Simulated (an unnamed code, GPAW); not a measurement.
# A 13-layer slab of Hf(0001): converging a work function

Wanted: a convergence study on the slab a 13-layer slab of Hf(0001).

Program: GPAW 26.7.0 and the unnamed code. Level of theory: unnamed-code plane waves; slab in vacuum with a dipole correction, relaxation, in the first sound run; inputs show where later runs differ. Results are calculated unless marked as measured.

**1. Set-up**

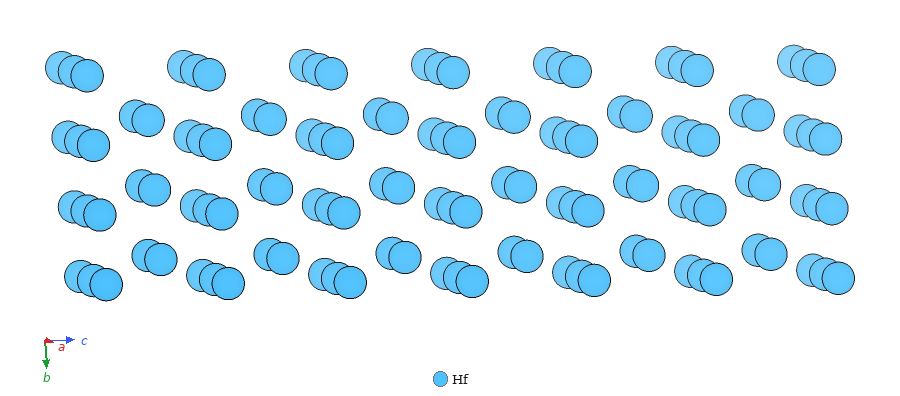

The starting structure, seen from the side, with the c axis across the page (hafnium blue). 2×3×1 cells are drawn. Some periodic images of atoms are drawn too.

The cell holds 13 atoms: 13 Hf. Cell: a = 3.200 Å, b = 3.200 Å, c = 48.374 Å, α = 90.0°, β = 90.0°, γ = 60.0°. Vacuum lies along c.

**2. Relaxation**

Forces are removed first; all later runs use this geometry. The lowest 6 atoms are held at bulk positions and keep their forces.

File input.yaml:

```yaml
crystal:
  lattice:
    - [3.2, 0.0, 0.0]
    - [1.6, 2.7712812921, 0.0]
    - [0.0, 0.0, 48.3744]
  atoms:
    - { symbol: Hf, position: [0.0, 0.0, 0.1860488192] }
    - { symbol: Hf, position: [0.6666666667, 0.6666666667, 0.238374016] }
    - { symbol: Hf, position: [0.0, 0.0, 0.2906992128] }
    - { symbol: Hf, position: [0.6666666667, 0.6666666667, 0.3430244096] }
    - { symbol: Hf, position: [0.0, 0.0, 0.3953496064] }
    - { symbol: Hf, position: [0.6666666667, 0.6666666667, 0.4476748032] }
    - { symbol: Hf, position: [0.0, 0.0, 0.5] }
    - { symbol: Hf, position: [0.6666666667, 0.6666666667, 0.5523251968] }
    - { symbol: Hf, position: [0.0, 0.0, 0.6046503936] }
    - { symbol: Hf, position: [0.6666666667, 0.6666666667, 0.6569755904] }
    - { symbol: Hf, position: [0.0, 0.0, 0.7093007872] }
    - { symbol: Hf, position: [0.6666666667, 0.6666666667, 0.761625984] }
    - { symbol: Hf, position: [0.0, 0.0, 0.8139511808] }
kpoints:
  mp_grid: { grid: [11, 11, 1] }
hamiltonian:
  xc: pbe
scf:
  occupations: { method: fermi_dirac, width: 0.1 }
efield:
  axis: 3
  dipole_correction: true
  ramp_width: 0.05
relax:
  f_tol: 0.02
  max_steps: 60
  constraints: [{ sites: [0, 1, 2, 3, 4, 5] }]
output:
  write_potential: true
  write_density: true
  volumetric_format: npy
```

Run with:

```bash
dft run input.yaml --threads 4 --pin off --max-ram 8192MiB --backend cpu --events-out ev --progress --plain --runs-dir out
```

Numbers of over 12 decimals in the logs are rounded to 6 here.

The log of the run:

```text
Engine: dft, aarch64-unknown-linux-gnu
Pseudopotentials: kind: paw
Pseudopotential: Hf, paw, valence charge 26, recommended cutoff 420 eV (normal), Hf.paw
Functional definition: PBE
  parameter kappa = 0.804
  parameter beta = 0.066725
  exchange = pbe_x(kappa = kappa, mu = beta*pi^2/3)
  correlation = pbe_c(beta = beta)
Crystal: 13 atoms, lattice volume = 428.989 Å³
Basis set: ecut = 420 eV, 8477 PW (Γ), exchange–correlation on 48×48×648 points (8 copies of the dense FFT grid, shifted against one another)
Bands: 203, of which v1, the nominal top of the filled ones, is band 169 counted from 1 (168 counted from 0)
Symmetry: 6 space group operations
k-points: 16 of 121 (time reversal used)
Non-local potential: Hf, projectors of the file, l = 0: 3, l = 1: 2, l = 2: 2, l = 3: 3
PAW form: soft (Blöchl's): semilocal exchange-correlation on the pseudo side does not see the compensation charge
PAW one-centre angular grid: Hf, 590 points (default); XC on 64 Gauss nodes
Initial density: superposition of atomic densities (neutral atoms: chi_scale 0, normalization atom), corrected by the library's trained network
Initial wavefunctions: pseudopotential atomic-orbital guess
Functional: x = pbe(κ = 0.804, μ = 0.219515), c = pbe(β = 0.066725)
SCF iter   1: F=—  HF=-204376.257414 eV  |F-HF|=—  |Δ(HF+E_count)|=         —  Δρ=1.07e-2  dr2=7.86e1  ethr=1.77e-3  p=0.000 e·Å  D=6.08e-13 V/Å  ΔV_dip=-0.00 eV  dr2_dipole=1.60e-5  V_vac-E_F(+/−)=4.72/4.72 eV  ⟨swp⟩=5.4  Hψ=10036  notcnv=0  defer=65
efield: sawtooth ramp at fractional position 0.9750 (placed from the atoms, in the widest stretch of the axis that holds none; the zero of the levels goes with the place), width 0.0500; the density the first Hamiltonian is built on has a dipole p = 0.000 e·Å; the dipole correction subtracts the counter field D = 6.08e-13 V/Å, which shifts the + side's vacuum level by -0.00 eV against the − side's; the planar-averaged density in the ramp window peaks in size at 4.6e-5 e/Å³
preconditioner: auto → LDOS  [metal: Δε(μ)=0.012 eV  Ē_g=17.127 eV  σ=0.100 eV  W_gap=0.03  n_scr=166 (ndim 8)  ℏωp=31.7 eV  f_vac=0.305  D(μ)=15.25/eV (n_scr^D=140)  β→1.0]
SCF iter   2: F=—  HF=-204375.903575 eV  |F-HF|=—  |Δ(HF+E_count)|=   3.54e-1  Δρ=2.58e-3  dr2=9.18e-1  ethr=1.77e-3  p=0.000 e·Å  D=3.58e-6 V/Å  ΔV_dip=-0.00 eV  dr2_dipole=5.07e-5  V_vac-E_F(+/−)=4.27/4.27 eV  ⟨swp⟩=2.0  Hψ=4003  notcnv=0  defer=84
SCF iter   3: F=—  HF=-204375.893695 eV  |F-HF|=—  |Δ(HF+E_count)|=   9.88e-3  Δρ=1.30e-3  dr2=5.13e-2  ethr=2.72e-4  p=0.000 e·Å  D=2.43e-6 V/Å  ΔV_dip=-0.00 eV  dr2_dipole=5.24e-7  V_vac-E_F(+/−)=4.38/4.38 eV  ⟨swp⟩=2.0  Hψ=3771  notcnv=0  defer=86
SCF iter   4: F=—  HF=-204375.889456 eV  |F-HF|=—  |Δ(HF+E_count)|=   4.24e-3  Δρ=2.90e-4  dr2=5.00e-4  ethr=1.52e-5  p=0.000 e·Å  D=1.42e-6 V/Å  ΔV_dip=-0.00 eV  dr2_dipole=1.77e-7  V_vac-E_F(+/−)=4.36/4.36 eV  ⟨swp⟩=2.0  Hψ=6036  notcnv=0  defer=86
SCF iter   5: F=—  HF=-204375.889469 eV  |F-HF|=—  |Δ(HF+E_count)|=   1.31e-5  Δρ=1.25e-4  dr2=1.49e-4  ethr=1.48e-7  p=0.000 e·Å  D=6.47e-7 V/Å  ΔV_dip=-0.00 eV  dr2_dipole=3.55e-9  V_vac-E_F(+/−)=4.36/4.36 eV  ⟨swp⟩=2.6  Hψ=6288  notcnv=0  defer=84
SCF iter   6: F=—  HF=-204375.889485 eV  |F-HF|=—  |Δ(HF+E_count)|=   1.60e-5  Δρ=6.49e-5  dr2=1.82e-5  ethr=4.40e-8  p=0.000 e·Å  D=3.31e-7 V/Å  ΔV_dip=-0.00 eV  dr2_dipole=6.25e-12  V_vac-E_F(+/−)=4.36/4.36 eV  ⟨swp⟩=2.1  Hψ=5928  notcnv=0  defer=84
SCF iter   7: F=-204375.889491 eV  HF=-204375.889490 eV  |F-HF|=1.04e-6  |Δ(HF+E_count)|=   4.17e-6  Δρ=2.19e-5  dr2=3.22e-6  ethr=2.96e-9  p=0.000 e·Å  D=1.95e-7 V/Å  ΔV_dip=-0.00 eV  dr2_dipole=1.40e-10  V_vac-E_F(+/−)=4.36/4.36 eV  ⟨swp⟩=14.9  Hψ=39920  notcnv=0
SCF 1 converged in 7 iterations: F = -204375.889491 eV  dr2 = 3.22e-6
  greatest PAW one-centre occupation: 0.999 electrons in one spin orbital (limit 2), on the Hf atom at site 0 (counted from 0), in its partial waves of l = 0
relax step   1: F+E_penalty+E_count = -204375.88949064 eV  Δ(F+E_penalty+E_count) = +0.000e0 eV  max|allowed force component| = 7.058e-1 eV/Å  Δτ_max = 0.0000 Å  (7 SCF iters, dr2 threshold 1.00e-5 eV, accepted)
Initial density: handed on by an earlier stage of this run
Initial wavefunctions: those handed on with the density
iter 1 solved again at ethr=1.14e-3 eV; its pass at ethr=3.10e-3 eV (dr2=3.84e0 eV) is discarded
SCF iter   1: F=—  HF=-204376.003722 eV  |F-HF|=—  |Δ(HF+E_count)|=         —  Δρ=5.96e-3  dr2=4.11e0  ethr=1.14e-3  p=0.000 e·Å  D=1.92e-7 V/Å  ΔV_dip=-0.00 eV  dr2_dipole=2.30e0  V_vac-E_F(+/−)=4.37/4.37 eV  ⟨swp⟩=1.0  Hψ=9701  notcnv=0  defer=54
efield: sawtooth ramp at fractional position 0.9750 (handed on by an earlier solve), width 0.0500; the density the first Hamiltonian is built on has a dipole p = 0.000 e·Å; the dipole correction subtracts the counter field D = 1.92e-7 V/Å, which shifts the + side's vacuum level by -0.00 eV against the − side's; the planar-averaged density in the ramp window peaks in size at 2.8e-7 e/Å³
preconditioner: auto → LDOS  [metal: Δε(μ)=0.008 eV  Ē_g=17.125 eV  σ=0.100 eV  W_gap=0.02  n_scr=166 (ndim 8)  ℏωp=31.7 eV  f_vac=0.308  D(μ)=12.35/eV (n_scr^D=64)  β→1.0]
SCF iter   2: F=—  HF=-204375.910434 eV  |F-HF|=—  |Δ(HF+E_count)|=   9.33e-2  Δρ=3.98e-3  dr2=3.81e-1  ethr=1.14e-3  p=0.010 e·Å  D=4.25e-3 V/Å  ΔV_dip=-0.21 eV  dr2_dipole=6.91e-2  V_vac-E_F(+/−)=4.15/4.36 eV  ⟨swp⟩=3.1  Hψ=4321  notcnv=0  defer=54
SCF iter   3: F=—  HF=-204375.884894 eV  |F-HF|=—  |Δ(HF+E_count)|=   2.55e-2  Δρ=1.86e-3  dr2=3.63e-2  ethr=1.13e-4  p=0.005 e·Å  D=2.00e-3 V/Å  ΔV_dip=-0.10 eV  dr2_dipole=6.75e-4  V_vac-E_F(+/−)=4.26/4.36 eV  ⟨swp⟩=2.1  Hψ=6362  notcnv=0  defer=66
SCF iter   4: F=—  HF=-204375.877528 eV  |F-HF|=—  |Δ(HF+E_count)|=   7.37e-3  Δρ=4.11e-4  dr2=1.37e-3  ethr=1.07e-5  p=0.006 e·Å  D=2.52e-3 V/Å  ΔV_dip=-0.12 eV  dr2_dipole=1.02e-3  V_vac-E_F(+/−)=4.24/4.36 eV  ⟨swp⟩=2.7  Hψ=6146  notcnv=0  defer=68
SCF iter   5: F=—  HF=-204375.877887 eV  |F-HF|=—  |Δ(HF+E_count)|=   3.59e-4  Δρ=2.00e-4  dr2=4.80e-4  ethr=4.05e-7  p=0.006 e·Å  D=2.57e-3 V/Å  ΔV_dip=-0.12 eV  dr2_dipole=1.21e-4  V_vac-E_F(+/−)=4.24/4.36 eV  ⟨swp⟩=2.9  Hψ=6442  notcnv=0  defer=85
SCF iter   6: F=—  HF=-204375.877860 eV  |F-HF|=—  |Δ(HF+E_count)|=   2.72e-5  Δρ=5.60e-5  dr2=1.91e-4  ethr=1.42e-7  p=0.006 e·Å  D=2.55e-3 V/Å  ΔV_dip=-0.12 eV  dr2_dipole=2.03e-4  V_vac-E_F(+/−)=4.24/4.36 eV  ⟨swp⟩=2.5  Hψ=6037  notcnv=0  defer=85
[...]
SCF iter  11: F=-204375.908735 eV  HF=-204375.908735 eV  |F-HF|=3.13e-8  |Δ(HF+E_count)|=   5.70e-9  Δρ=1.01e-6  dr2=3.12e-8  ethr=2.96e-11  p=-0.000 e·Å  D=-3.00e-5 V/Å  ΔV_dip=0.00 eV  dr2_dipole=1.03e-8  V_vac-E_F(+/−)=4.36/4.36 eV  ⟨swp⟩=12.2  Hψ=30007  notcnv=0
SCF 3 converged in 11 iterations: F = -204375.908735 eV  dr2 = 3.12e-8
  greatest PAW one-centre occupation: 0.999 electrons in one spin orbital (limit 2), on the Hf atom at site 12 (counted from 0), in its partial waves of l = 0
relax step   3: F+E_penalty+E_count = -204375.90873459 eV  Δ(F+E_penalty+E_count) = -1.924e-2 eV  max|allowed force component| = 5.259e-1 eV/Å  Δτ_max = 0.0805 Å  (11 SCF iters, accepted)
[...]
relax step   4: F+E_penalty+E_count = -204375.94338378 eV  Δ(F+E_penalty+E_count) = -3.465e-2 eV  max|allowed force component| = 4.459e-2 eV/Å  Δτ_max = 0.0940 Å  (7 SCF iters, dr2 threshold 1.73e-5 eV, accepted)
SCF iter   1: F=—  HF=-204375.943745 eV  |F-HF|=—  |Δ(HF+E_count)|=         —  Δρ=2.98e-4  dr2=8.46e-3  ethr=1.27e-5  p=0.002 e·Å  D=7.43e-4 V/Å  ΔV_dip=-0.04 eV  dr2_dipole=1.38e-3  V_vac-E_F(+/−)=4.32/4.36 eV  ⟨swp⟩=2.1  Hψ=4174  notcnv=0  defer=86
efield: sawtooth ramp at fractional position 0.9750 (handed on by an earlier solve), width 0.0500; the density the first Hamiltonian is built on has a dipole p = 0.002 e·Å; the dipole correction subtracts the counter field D = 7.43e-4 V/Å, which shifts the + side's vacuum level by -0.04 eV against the − side's; the planar-averaged density in the ramp window peaks in size at 3.3e-7 e/Å³
preconditioner: auto → LDOS  [metal: Δε(μ)=0.005 eV  Ē_g=17.113 eV  σ=0.100 eV  W_gap=0.01  n_scr=166 (ndim 8)  ℏωp=31.7 eV  f_vac=0.306  D(μ)=12.89/eV (n_scr^D=88)  β→1.0]
SCF iter   2: F=—  HF=-204375.943570 eV  |F-HF|=—  |Δ(HF+E_count)|=   1.75e-4  Δρ=1.31e-4  dr2=5.80e-4  ethr=2.50e-6  p=0.002 e·Å  D=7.40e-4 V/Å  ΔV_dip=-0.04 eV  dr2_dipole=1.50e-4  V_vac-E_F(+/−)=4.32/4.36 eV  ⟨swp⟩=1.2  Hψ=3747  notcnv=0  defer=86
SCF iter   3: F=—  HF=-204375.943551 eV  |F-HF|=—  |Δ(HF+E_count)|=   1.96e-5  Δρ=5.64e-5  dr2=4.01e-5  ethr=1.72e-7  p=0.002 e·Å  D=6.85e-4 V/Å  ΔV_dip=-0.03 eV  dr2_dipole=6.01e-7  V_vac-E_F(+/−)=4.33/4.36 eV  ⟨swp⟩=2.1  Hψ=5630  notcnv=0  defer=86
SCF iter   4: F=—  HF=-204375.943549 eV  |F-HF|=—  |Δ(HF+E_count)|=   2.22e-6  Δρ=1.17e-5  dr2=2.04e-6  ethr=1.19e-8  p=0.002 e·Å  D=6.56e-4 V/Å  ΔV_dip=-0.03 eV  dr2_dipole=4.33e-7  V_vac-E_F(+/−)=4.33/4.36 eV  ⟨swp⟩=2.5  Hψ=5674  notcnv=0  defer=86
SCF iter   5: F=—  HF=-204375.943549 eV  |F-HF|=—  |Δ(HF+E_count)|=   1.99e-7  Δρ=4.66e-6  dr2=9.24e-7  ethr=6.02e-10  p=0.001 e·Å  D=6.28e-4 V/Å  ΔV_dip=-0.03 eV  dr2_dipole=5.15e-7  V_vac-E_F(+/−)=4.33/4.36 eV  ⟨swp⟩=2.4  Hψ=5880  notcnv=0  defer=86
SCF iter   6: F=-204375.943549 eV  HF=-204375.943549 eV  |F-HF|=1.74e-8  |Δ(HF+E_count)|=   6.72e-9  Δρ=2.00e-6  dr2=8.77e-8  ethr=2.96e-11  p=0.001 e·Å  D=6.14e-4 V/Å  ΔV_dip=-0.03 eV  dr2_dipole=1.86e-10  V_vac-E_F(+/−)=4.33/4.36 eV  ⟨swp⟩=11.2  Hψ=32603  notcnv=0
SCF 5 converged in 6 iterations: F = -204375.943549 eV  dr2 = 8.77e-8
relax step   5: F+E_penalty+E_count = -204375.94354874 eV  Δ(F+E_penalty+E_count) = -1.650e-4 eV  max|allowed force component| = 3.896e-3 eV/Å  Δτ_max = 0.0082 Å  (6 SCF iters, accepted)
NSCF: frozen V_eff on 16 k-points
the band table was solved once a step of the walk had ended and its energy, with any forces and stress, was formed, with the checks that follow a solve (12515 applications of the Hamiltonian). They found nothing against the state; the energy, forces and stress were not computed again (output.eigenvalues in the input reference)
WARN: The output density's exchange-correlation potential varies sharply where the density is thin. Do not read a vacuum level from v_tot or v_xc, or from such a field of the output density. On a cell that repeats whose density bears no net charge and no dipole along the vacuum's axis use v_es (v_loc + v_h of the components); under efield.dipole_correction with no amplitude use v_es + v_field, which holds any externa [...]
SCF converged after 6 iterations
Free energy (F): -204375.943549 eV
Harris-Foulkes:  -204375.943549 eV  (|F-HF|=1.74e-8)
Internal energy: -204375.506751 eV  (E = F + TS)
E sigma→0 (E₀):  -204375.725150 eV
Entropy (-TS):   -0.436798 eV (-33.600 meV/atom)
Fermi energy:    12.150599 eV
Dipole field:    D = 0.000627 V/Å  (p = 0.001486 e·Å, saw-weighted, corrected)
Work function:   Φ+ = 4.3312 eV   Φ− = 4.3615 eV
Levels:          The Fermi level and band energies are counted from a zero that moves with the ramp; work functions are not
--- Per-component energies (eV) ---
  E_band       = -2150.456126
  E_kinetic    = 5510.266623
  E_local      = -1032349.540809  (includes V_loc(G=0)·N_el)
  E_nonlocal   = -16176.988210
  E_hartree    = 512918.176887
  E_xc         = -3898.923670
  E_vxc        = -3456.975471  (∫ρ·V_xc dr)
  E_paw        = -90060.647532  (= ΣΔE_a)
  E_vpaw       = 18486.254428  (= ΣTr[D̂ρ^β])
  E_aug_tail   = -0.000016  (compensation charges beyond the density's cutoff)
  E_efield     = 0.000000  (sawtooth field / dipole correction)
  E_vefield    = -0.002572  (∫n·V_field dr)
  E_ewald      = 419682.149976
  E_smearing   = -0.436798  (= −TS)
  E_closure    = 0.000000  (closes the sum)
  Σ components = -204375.943549   (vs F -204375.943549, Δ=0.00e0)
--- Forces (eV/Å), atoms counted from 1 ---
  atom   1  Hf     0.00000000     0.00000000     0.55667967
  atom   2  Hf    -0.00000000    -0.00000000    -0.70572005
  atom   3  Hf     0.00000000     0.00000000     0.12628722
  atom   4  Hf    -0.00000000    -0.00000000    -0.00834853
  atom   5  Hf     0.00000000     0.00000000     0.00262380
  atom   6  Hf     0.00000000    -0.00000000     0.02934094
  atom   7  Hf    -0.00000000     0.00000000    -0.00002222
  atom   8  Hf    -0.00000000    -0.00000000    -0.00013329
  atom   9  Hf    -0.00000000     0.00000000    -0.00044641
  atom  10  Hf     0.00000000    -0.00000000     0.00034296
  atom  11  Hf     0.00000000     0.00000000     0.00268099
  atom  12  Hf     0.00000000    -0.00000000    -0.00389641
  atom  13  Hf     0.00000000     0.00000000     0.00058084
  max |Σ_I F_I| component: 3.05e-5 eV/Å
--- Band table (eV; the first three rows and the last of 16) ---
  k-point 0: bands = [... 165 lower, 12.8792, 13.1352, 13.1352, 13.1444, 13.1444, 13.1479, 13.1828, 13.1828, ... 30 higher]
  k-point 1: bands = [... 165 lower, 12.7640, 12.7881, 12.8054, 12.8453, 12.9000, 12.9480, 13.0372, 13.1087, ... 30 higher]
  k-point 2: bands = [... 165 lower, 12.1043, 12.1371, 12.1940, 12.3452, 12.3759, 12.6901, 12.7412, 12.8661, ... 30 higher]
  k-point 15: bands = [... 165 lower, 11.0033, 11.1626, 11.2434, 11.8944, 11.9253, 11.9865, 12.0577, 12.1221, ... 30 higher]
--- Relaxed structure (5 steps of the walk, 4 accepted, 0 SCFs on fresh bases) ---
  F+E_penalty+E_count = -204375.94354874 eV   max|allowed force component| = 3.896e-3 eV/Å
  atoms:
    - { symbol: Hf, position: [0.0, 0.0, 0.1860488192] }
    - { symbol: Hf, position: [0.666667, 0.666667, 0.238374016] }
    - { symbol: Hf, position: [0.0, 0.0, 0.2906992128] }
    - { symbol: Hf, position: [0.666667, 0.666667, 0.3430244096] }
    - { symbol: Hf, position: [0.0, 0.0, 0.3953496064] }
    - { symbol: Hf, position: [0.666667, 0.666667, 0.447675] }
    - { symbol: Hf, position: [0, 0, 0.500174] }
    - { symbol: Hf, position: [0.666667, 0.666667, 0.552655] }
    - { symbol: Hf, position: [2.4649556042856157e-19, 0, 0.605091] }
    - { symbol: Hf, position: [0.666667, 0.666667, 0.657750] }
    - { symbol: Hf, position: [2.3926864197194107e-19, 0, 0.709728] }
    - { symbol: Hf, position: [0.666667, 0.666667, 0.763756] }
    - { symbol: Hf, position: [-5.663713739814425e-19, 0, 0.812939] }
```

It took 6.4 min on 4 threads of Arm Neoverse V1, shared host; peak memory 2.4 GiB; 25 min of CPU time.

Step by step:

| step | energy less that of the first step (eV) | largest force component (eV/Å) |
| --- | --- | --- |
| 1 | 0.0000 | 0.7058 |
| 2 | 0.0116 | 1.0051 |
| 3 | -0.0192 | 0.5259 |
| 4 | -0.0539 | 0.0446 |
| 5 | -0.0541 | 0.0039 |

Relaxation step 2 was tried and not accepted.

Forces are held to the 6 operations that the run works with; a distortion that breaks them can't arise in this run.

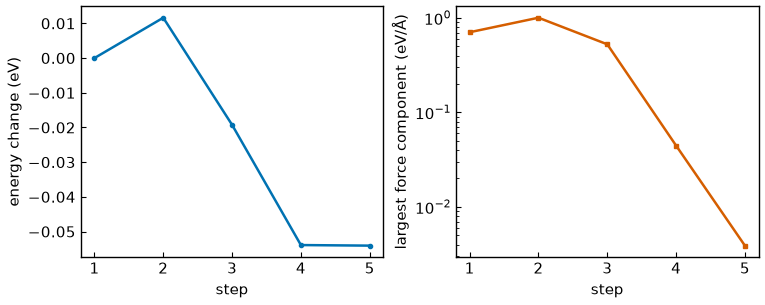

Energy and largest force along the relaxation.

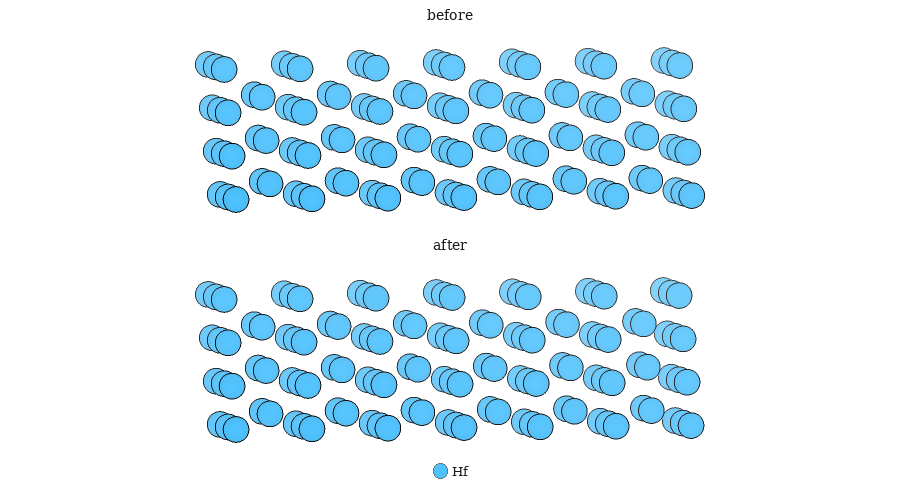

Before and after, at one scale.

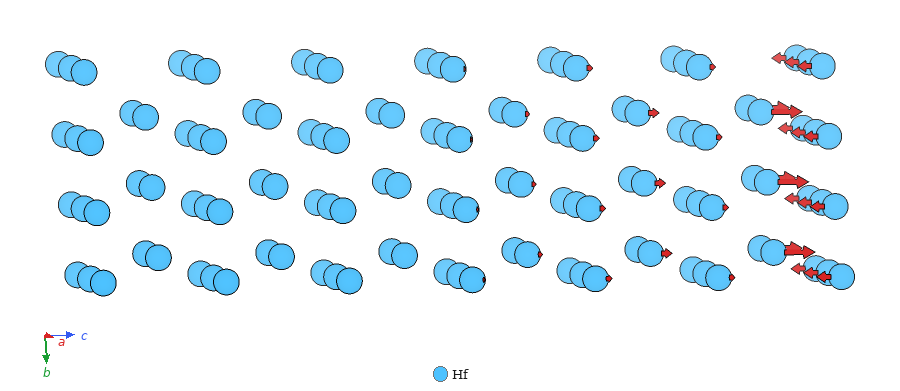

Displacements in the relaxation, exaggerated; the longest in the cell stands for 0.10 Å. 2×3×1 cells are drawn. Some periodic images of atoms are drawn too.

The atoms that moved most (Å):

| atom | dx | dy | dz | length |
| --- | --- | --- | --- | --- |
| Hf12 | 0.000 | 0.000 | 0.103 | 0.103 |
| Hf13 | 0.000 | 0.000 | -0.049 | 0.049 |
| Hf10 | 0.000 | 0.000 | 0.037 | 0.037 |
| Hf9 | 0.000 | 0.000 | 0.021 | 0.021 |
| Hf11 | 0.000 | 0.000 | 0.021 | 0.021 |
| Hf8 | 0.000 | 0.000 | 0.016 | 0.016 |
| Hf7 | 0.000 | 0.000 | 0.008 | 0.008 |

This step gave:

```
free energy             : -204375.9435 eV
smearing term TS        : 0.4368 eV
symmetry operations     : 6
upper work function     : 4.331 eV
lower work function     : 4.361 eV
dipole along the normal : 0.001486 e·Å
dipole field            : 6.27e-4 V/Å
vacuum level above      : 16.48 eV
vacuum level below      : 16.51 eV
```

(Continued in part 2 of 3.)

[Logs are printed without paths, hosts, clocks, repeated set-up lines and the standing remarks that a program may print on its own settings, such as how far it seeks lower states.]

[Hosts, paths, dates, database ids (printed as entryN), source tags and the programs' standing remarks are cut or masked in the printed files.]
